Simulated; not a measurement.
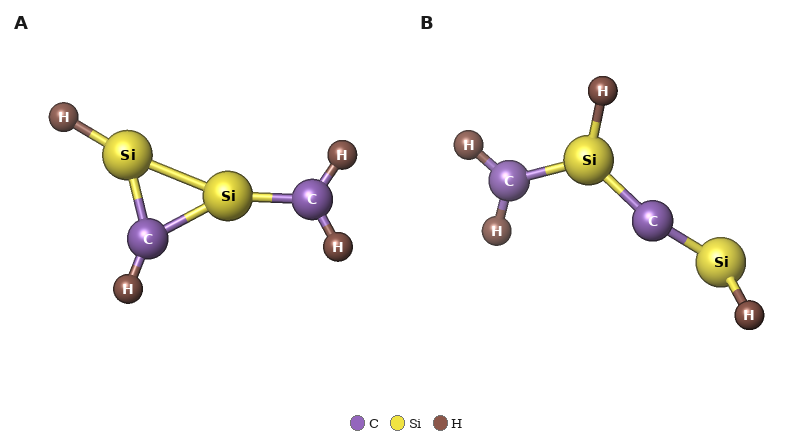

2 stationary structures of one formula. Geometries: PBE0-D4/def2-TZVP. Electronic energies: RHF-CCSD(T) (frozen core)/def2-TZVPP, without zero-point energy. No frequency run is at hand to confirm each as a minimum.

### Are they conformers, stereoisomers or constitutional isomers?

They are constitutional isomers of C2H4Si2: A `C=[si]1c[siH]1`, B `C=[SiH]C#[SiH]`.

### Which structure is the most stable?

A is lowest (Cs); B lies 19.8 kcal/mol above it (C1).

Of two timed runs behind this (CCSD(T)/def2-TZVPP), the shorter took 54 s of wall time and the longer 4.5 min, on 2 threads of AMD EPYC 7571 or Arm Neoverse V2. Shared hosts; development build.
